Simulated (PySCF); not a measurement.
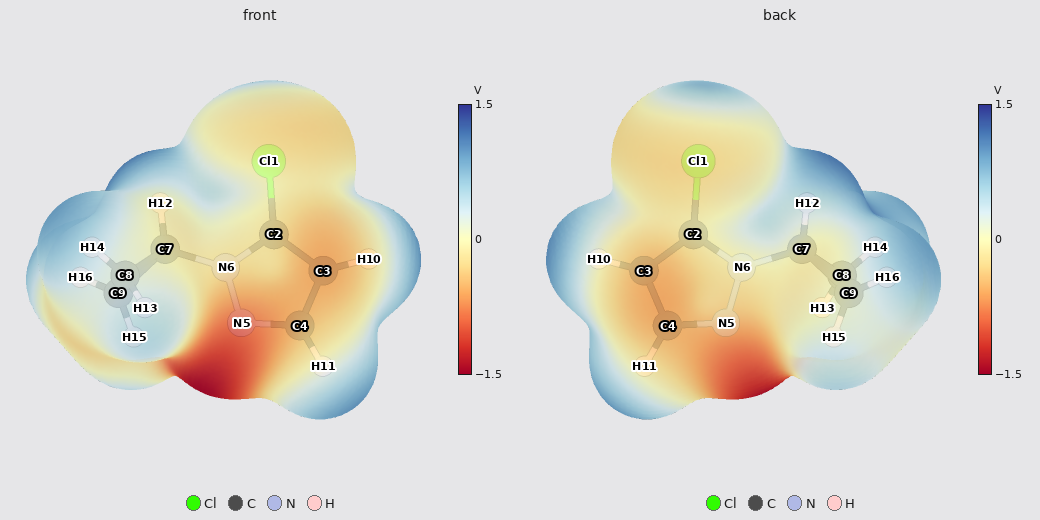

C₆H₇ClN₂ (SMILES Clc1ccnn1C1CC1). The molecular electrostatic potential painted on the density surface at 0.002 e/bohr³, seen from the front and from behind; the colour scale runs from red (negative) to blue (positive).

Geometry: GFN2-xTB.

Theory: PySCF 2.14.0, PBE0/pcSseg-1, SCF density, gas phase, non-relativistic.

```xyz
16

Cl    1.2306    2.7164    0.3829
C     1.4223    1.0374    0.1382
C     2.5715    0.2844    0.0204
C     2.0977   -1.0188   -0.1658
N     0.7793   -1.0525   -0.1613
N     0.3682    0.1984    0.0238
C    -1.0146    0.5227    0.0797
C    -1.9529   -0.4669    0.7050
C    -1.9650   -0.2594   -0.7776
H     3.5830    0.6282    0.0629
H     2.6607   -1.9201   -0.3009
H    -1.1751    1.5818    0.2294
H    -1.5141   -1.3812    1.0714
H    -2.7717   -0.0885    1.2965
H    -1.5342   -1.0373   -1.3876
H    -2.7933    0.2645   -1.2284
```

Q: Where is the surface potential most negative and most positive?

A: The most negative region (about −1.5 V, or −35 kcal/mol for a unit charge) lies over N5, the most positive (about +1.1 V, or +25 kcal/mol for a unit charge) over C7, C8, C9 and H12. Cl1 shows a σ-hole: about +0.8 V, or +18 kcal/mol for a unit charge at the tip opposite its bond, against about 0.0 V on its flanks. N5 is a likely acceptor of a hydrogen bond.

Time and hardware: the PBE0/pcSseg-1 NMR shielding run behind this (16 atoms in its input) took 41 s (wall time) on one thread of Arm Neoverse V1, with a peak memory of 0.85 GiB. The host was shared with other jobs.
